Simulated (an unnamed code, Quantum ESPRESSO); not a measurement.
# Ir(100) under a row of overlayers, part 3 of 9

Which overlayers raise and which lower the work function of Ir(100), and does electronegativity predict it?

Quantum ESPRESSO 7.5; plane-wave DFT, LDA, GBRV ultrasoft pseudopotentials; geometry by the unnamed code with PAW datasets.

So far. Step 3 (Ground state, clean face): The run needed 69 iterations to bring the estimated error under 1e-07 Ry; the largest force on any atom, held or free, is 1.49 eV/Å. Step 3 (Ground state, clean face): Inside the slab this potential holds the local part of the pseudopotentials, which can be repulsive at the nuclei; only its value in the vacuum has a meaning of its own.

### 4. Projected density of states, clean face

projwfc.x splits the states by atom and orbital; the spilling says how much the atomic basis misses.

The input, clean.pdos.in:

```
&projwfc
  prefix = 'clean.esm'
  outdir = './out'
  filpdos = 'clean.pdos'
  Emin = -13.906
  Emax = -1.906
  DeltaE = 0.1
  ngauss = 0
  degauss = 0.01
/
```

Command:

```
$ OMP_NUM_THREADS=1 mpirun -n 4 projwfc.x -in clean.pdos.in > clean.pdos.out
```

Numbers of over 12 decimals in the logs are rounded to 6 here.

What it wrote:

```text
[banner, memory and clock lines left out]
Program PROJWFC v.7.5 starts

          URL

     ./out/clean.esm.save/

     IMPORTANT: XC functional enforced from input :
     Exchange-correlation= PZ
                           (   1   1   0   0   0   0   0)
     Any further DFT definition will be discarded
     Please, verify this is what you really want

     negative rho (up, down):  1.512E+00 0.000E+00

     Gaussian broadening (read from input): ngauss,degauss=   0    0.010000

     Calling projwave ....
     one sub-group per band group will be used

     linear algebra parallelized on   4 procs

  Problem Sizes
  natomwfc =           60
  nx       =           30
  nbnd     =           46
  nkstot   =           21
  npwx     =         1278
  nkb      =          105

     Atomic states used for projection
     (read from pseudopotential files):

     state #   1: atom   1 (Ir ), wfc  1 (l=1 m= 1)
     state #   2: atom   1 (Ir ), wfc  1 (l=1 m= 2)
     state #   3: atom   1 (Ir ), wfc  1 (l=1 m= 3)
     state #   4: atom   1 (Ir ), wfc  2 (l=2 m= 1)
     state #   5: atom   1 (Ir ), wfc  2 (l=2 m= 2)
     state #   6: atom   1 (Ir ), wfc  2 (l=2 m= 3)
     state #   7: atom   1 (Ir ), wfc  2 (l=2 m= 4)
     state #   8: atom   1 (Ir ), wfc  2 (l=2 m= 5)
     state #   9: atom   1 (Ir ), wfc  3 (l=0 m= 1)
     state #  10: atom   1 (Ir ), wfc  4 (l=1 m= 1)
     state #  11: atom   1 (Ir ), wfc  4 (l=1 m= 2)
     state #  12: atom   1 (Ir ), wfc  4 (l=1 m= 3)
     state #  13: atom   2 (Ir ), wfc  1 (l=1 m= 1)
     state #  14: atom   2 (Ir ), wfc  1 (l=1 m= 2)
     state #  15: atom   2 (Ir ), wfc  1 (l=1 m= 3)
     state #  16: atom   2 (Ir ), wfc  2 (l=2 m= 1)
     state #  17: atom   2 (Ir ), wfc  2 (l=2 m= 2)
     state #  18: atom   2 (Ir ), wfc  2 (l=2 m= 3)
     state #  19: atom   2 (Ir ), wfc  2 (l=2 m= 4)
     state #  20: atom   2 (Ir ), wfc  2 (l=2 m= 5)
     state #  21: atom   2 (Ir ), wfc  3 (l=0 m= 1)
     state #  22: atom   2 (Ir ), wfc  4 (l=1 m= 1)
     state #  23: atom   2 (Ir ), wfc  4 (l=1 m= 2)
     state #  24: atom   2 (Ir ), wfc  4 (l=1 m= 3)
     state #  25: atom   3 (Ir ), wfc  1 (l=1 m= 1)
     state #  26: atom   3 (Ir ), wfc  1 (l=1 m= 2)
     state #  27: atom   3 (Ir ), wfc  1 (l=1 m= 3)
     state #  28: atom   3 (Ir ), wfc  2 (l=2 m= 1)
     state #  29: atom   3 (Ir ), wfc  2 (l=2 m= 2)
     state #  30: atom   3 (Ir ), wfc  2 (l=2 m= 3)
     state #  31: atom   3 (Ir ), wfc  2 (l=2 m= 4)
     state #  32: atom   3 (Ir ), wfc  2 (l=2 m= 5)
     state #  33: atom   3 (Ir ), wfc  3 (l=0 m= 1)
     state #  34: atom   3 (Ir ), wfc  4 (l=1 m= 1)
     state #  35: atom   3 (Ir ), wfc  4 (l=1 m= 2)
     state #  36: atom   3 (Ir ), wfc  4 (l=1 m= 3)
     state #  37: atom   4 (Ir ), wfc  1 (l=1 m= 1)
     state #  38: atom   4 (Ir ), wfc  1 (l=1 m= 2)
     state #  39: atom   4 (Ir ), wfc  1 (l=1 m= 3)
     state #  40: atom   4 (Ir ), wfc  2 (l=2 m= 1)
     state #  41: atom   4 (Ir ), wfc  2 (l=2 m= 2)
     state #  42: atom   4 (Ir ), wfc  2 (l=2 m= 3)
     state #  43: atom   4 (Ir ), wfc  2 (l=2 m= 4)
     state #  44: atom   4 (Ir ), wfc  2 (l=2 m= 5)
     state #  45: atom   4 (Ir ), wfc  3 (l=0 m= 1)
     state #  46: atom   4 (Ir ), wfc  4 (l=1 m= 1)
     state #  47: atom   4 (Ir ), wfc  4 (l=1 m= 2)
     state #  48: atom   4 (Ir ), wfc  4 (l=1 m= 3)
     state #  49: atom   5 (Ir ), wfc  1 (l=1 m= 1)
     state #  50: atom   5 (Ir ), wfc  1 (l=1 m= 2)
     state #  51: atom   5 (Ir ), wfc  1 (l=1 m= 3)
     state #  52: atom   5 (Ir ), wfc  2 (l=2 m= 1)
     state #  53: atom   5 (Ir ), wfc  2 (l=2 m= 2)
     state #  54: atom   5 (Ir ), wfc  2 (l=2 m= 3)
     state #  55: atom   5 (Ir ), wfc  2 (l=2 m= 4)
     state #  56: atom   5 (Ir ), wfc  2 (l=2 m= 5)
     state #  57: atom   5 (Ir ), wfc  3 (l=0 m= 1)
     state #  58: atom   5 (Ir ), wfc  4 (l=1 m= 1)
     state #  59: atom   5 (Ir ), wfc  4 (l=1 m= 2)
     state #  60: atom   5 (Ir ), wfc  4 (l=1 m= 3)

[... projections of each state ...]
Lowdin Charges:

     Atom #   1: total charge =  14.9814, s =  0.4373,
     Atom #   1: total charge =  14.9814, p =  6.8465, pz=  2.2045, px=  2.3210, py=  2.3210,
     Atom #   1: total charge =  14.9814, d =  7.6976, dz2=  1.6530, dxz=  1.5180, dyz=  1.5180, dx2-y2=  1.4872, dxy=  1.5215,
     Atom #   2: total charge =  14.9907, s =  0.3409,
     Atom #   2: total charge =  14.9907, p =  7.0522, pz=  2.3706, px=  2.3408, py=  2.3408,
     Atom #   2: total charge =  14.9907, d =  7.5976, dz2=  1.6345, dxz=  1.4338, dyz=  1.4338, dx2-y2=  1.4883, dxy=  1.6070,
     Atom #   3: total charge =  14.9940, s =  0.3397,
     Atom #   3: total charge =  14.9940, p =  7.0240, pz=  2.3458, px=  2.3391, py=  2.3391,
     Atom #   3: total charge =  14.9940, d =  7.6303, dz2=  1.6089, dxz=  1.4639, dyz=  1.4639, dx2-y2=  1.4433, dxy=  1.6504,
     Atom #   4: total charge =  14.9940, s =  0.3413,
     Atom #   4: total charge =  14.9940, p =  7.0552, pz=  2.3727, px=  2.3413, py=  2.3413,
     Atom #   4: total charge =  14.9940, d =  7.5975, dz2=  1.6312, dxz=  1.4370, dyz=  1.4370, dx2-y2=  1.4854, dxy=  1.6069,
     Atom #   5: total charge =  14.9751, s =  0.4292,
     Atom #   5: total charge =  14.9751, p =  6.8561, pz=  2.2096, px=  2.3233, py=  2.3233,
     Atom #   5: total charge =  14.9751, d =  7.6898, dz2=  1.6678, dxz=  1.5105, dyz=  1.5105, dx2-y2=  1.4917, dxy=  1.5094,
     Spilling Parameter:   0.0009

Note: The following floating-point exceptions are signalling: IEEE_DIVIDE_BY_ZERO IEEE_UNDERFLOW_FLAG IEEE_DENORMAL
Note: The following floating-point exceptions are signalling: IEEE_DIVIDE_BY_ZERO IEEE_UNDERFLOW_FLAG IEEE_DENORMAL
Note: The following floating-point exceptions are signalling: IEEE_DIVIDE_BY_ZERO IEEE_UNDERFLOW_FLAG IEEE_DENORMAL
Note: The following floating-point exceptions are signalling: IEEE_DIVIDE_BY_ZERO IEEE_UNDERFLOW_FLAG IEEE_DENORMAL
```

Numbers from this step:

| Quantity | Value |
| --- | --- |
| spilling of the projection | 9.00e-4 |

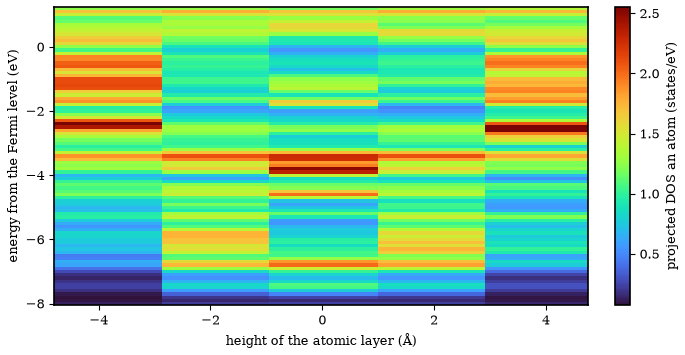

Projected DOS an atom over height of the atomic layer and energy from the Fermi level. Columns are the atomic layers from the bottom up.

The atomic orbitals miss 0.1 % of the occupied states; for empty states the projections can miss much more.

### 5. Geometry from the unnamed code, C overlayer

Level of this step: plane-wave DFT, PBE, unnamed-code PAW (unnamed code).

System of this step: Ir(100), 5 layers, one monolayer of C on hollow sites. The cell holds 6 atoms: 5 Ir and 1 C. Its edges and angles: a = 2.715 Å, b = 2.715 Å, c = 26.680 Å, α = 90.0°, β = 90.0°, γ = 90.0°. It derives from Ir. Vacuum lies along c.

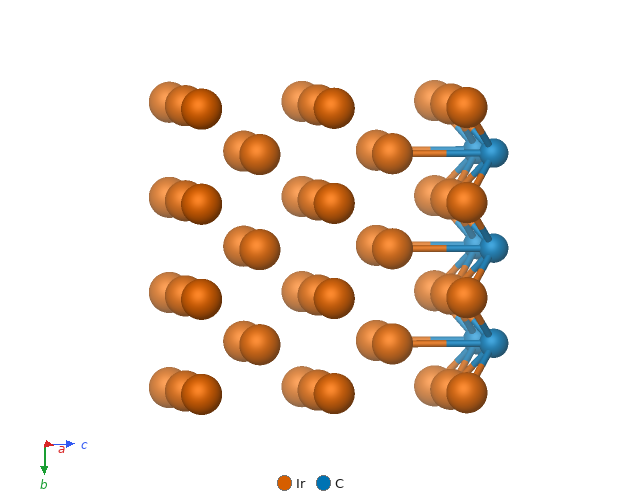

The cell of this step (iridium orange, carbon blue). 2×3×1 cells are drawn. Some periodic images of atoms are drawn too.

The input, input.yaml:

```yaml
crystal:
  lattice:
    - [2.7152900398, 0.0, 0.0]
    - [0.0, 2.7152900398, 0.0]
    - [0.0, 0.0, 26.68]
  atoms:
    - { symbol: Ir, position: [0.0, 0.0, 0.3110944528] }
    - { symbol: Ir, position: [0.5, 0.5, 0.3830584708] }
    - { symbol: Ir, position: [0.0, 0.0, 0.4550224888] }
    - { symbol: Ir, position: [0.5, 0.5, 0.5269865067] }
    - { symbol: Ir, position: [0.0, 0.0, 0.5989505247] }
    - { symbol: C, position: [0.5, 0.5, 0.6368511027] }
kpoints:
  mp_grid: { grid: [10, 10, 1] }
hamiltonian:
  xc: pbe
scf:
  occupations: { method: fermi_dirac, width: 0.1 }
  convergence: { dr2_threshold: 1.0e-08 }
efield:
  axis: 3
  dipole_correction: true
  ramp_position: 0.97
  ramp_width: 0.04
relax:
  f_tol: 0.01
  constraints: [{ sites: [0, 1, 2] }]
output:
  write_potential: true
  write_density: true
  volumetric_format: npy
```

Command:

```
$ dft run input.yaml --threads 4 --pin off --max-ram 8192MiB --backend cpu --events-out ev --progress --plain --runs-dir out
```

What it wrote:

```text
[...]
Crystal: 6 atoms, lattice volume = 196.706 Å³
Basis set: ecut = 420 eV, 3917 PW (Γ), exchange–correlation on 40×40×360 points (8 copies of the dense FFT grid, shifted against one another)
Bands: 54, of which v1, the nominal top of the filled ones, is band 45 counted from 1 (44 counted from 0)
Symmetry: 8 space group operations
[...]
atoms:
    - { symbol: Ir, position: [0.0, 0.0, 0.3110944528] }
    - { symbol: Ir, position: [0.500000, 0.500000, 0.3830584708] }
    - { symbol: Ir, position: [0.0, 0.0, 0.455022] }
    - { symbol: Ir, position: [0.500000, 0.500000, 0.526761] }
    - { symbol: Ir, position: [1.934550937407005e-17, 0, 0.609084] }
    - { symbol: C, position: [0.500000, 0.500000, 0.639749] }
[key lines of the parts left out:]
SCF converged after 6 iterations
Free energy (F): -59923.135400 eV
Fermi energy:    6.222843 eV
Dipole field:    D = -0.010111 V/Å  (p = -0.010992 e·Å, saw-weighted, corrected)
Work function:   Φ+ = 5.8003 eV   Φ− = 5.5306 eV
```

Wall time 17 s (4 threads); peak memory 0.76 GiB; 62 s of CPU time.

Step by step:

| step | energy less that of the first step (eV) | largest force component (eV/Å) |
| --- | --- | --- |
| 1 | 0.0000 | 2.8345 |
| 2 | -0.2688 | 0.7514 |
| 3 | -0.2992 | 0.5742 |
| 4 | -0.3241 | 0.0906 |
| 5 | -0.3247 | 0.0171 |
| 6 | -0.3247 | 0.0059 |

The atoms that moved most (Å):

| atom | dx | dy | dz | length |
| --- | --- | --- | --- | --- |
| Ir5 | 0.000 | 0.000 | 0.270 | 0.270 |
| C6 | 0.000 | 0.000 | 0.077 | 0.077 |
| Ir4 | 0.000 | 0.000 | -0.006 | 0.006 |

The relaxation lowers the energy by 54 meV an atom. Held were the atoms numbered 1, 2 and 3; the forces quoted are those on the free ones.

Numbers from this step:

```
free energy                     : -59923.1354 eV
energy at zero smearing         : -59923.0335 eV
smearing term TS                : 0.2037 eV
Fermi energy                    : 6.223 eV
work function of the upper face : 5.800 eV
work function of the lower face : 5.531 eV
dipole along the normal         : -0.01099 e·Å
```

(Part 3 of 9 ends here.)

[Logs are printed without paths, hosts, clocks, repeated set-up lines and the standing remarks that a program may print on its own settings, such as how far it seeks lower states.]

[Hosts, paths, dates, database ids (printed as entryN), source tags and the programs' standing remarks are cut or masked in the printed files.]

[Maps of the electrostatic potential energy from the unnamed code leave out the sawtooth potential of an applied field or a dipole correction, so their vacuum need not be flat; planar profiles and work functions include it.]
